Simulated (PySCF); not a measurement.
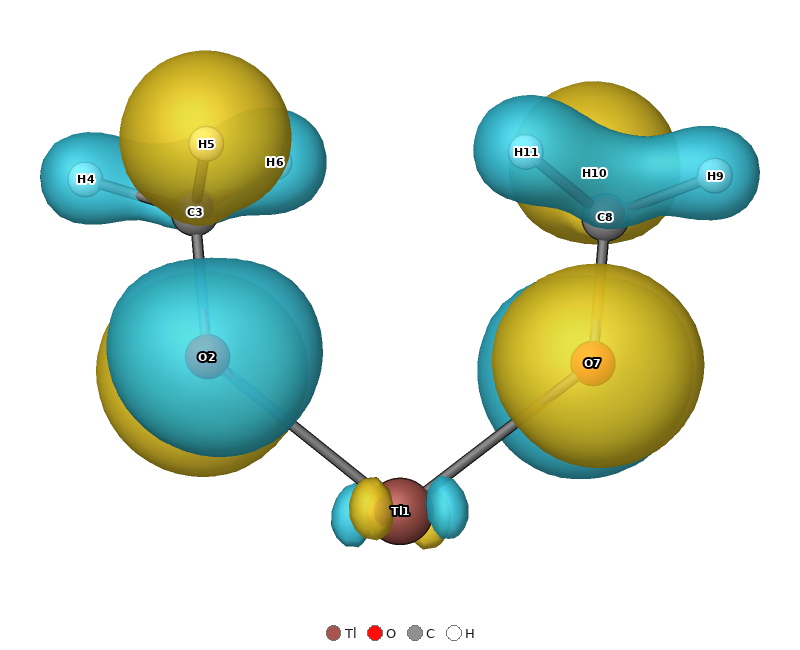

*C₂H₆O₂Tl (charge −1). The HOMO at ±0.08 Å⁻³ᐟ² (yellow and cyan are the two phases), seen across its widest extent.*

Core potentials replace the inner electrons of Tl; the highest occupied orbital lies above zero, a sign that basis and functional describe the outermost electron poorly.

Computed with RKS PBE, Tl def2-SVP with ECP60, O def2-SVP, C def2-SVP, H def2-SVP; non-relativistic Hamiltonian with scalar-relativistic core potentials where named; density fitting in PySCF 2.14.0.

```xyz
11

Tl    0.0000    0.0001   -0.4790
O     1.8028    0.1481    0.9328
C     1.9159    0.0873    2.2913
H     2.9035   -0.3592    2.6382
H     1.8793    1.0943    2.8185
H     1.1327   -0.5261    2.8289
O    -1.8028   -0.1486    0.9327
C    -1.9159   -0.0884    2.2912
H    -2.9035    0.3580    2.6384
H    -1.8793   -1.0956    2.8180
H    -1.1327    0.5248    2.8292
```

**Where does this orbital lie, and at what energy?**

By Hirshfeld shares it lies mainly on O2 (about 35 %) and O7 (about 35 %); largely a combination of lone pairs on O2 and O7. Its energy is 0.11 eV.

The PySCF run behind this (11 atoms in its input) needed 19 s of wall time on 2 threads of AMD EPYC 9B14 (Zen 4). The host was shared with other jobs, which can slow a run.
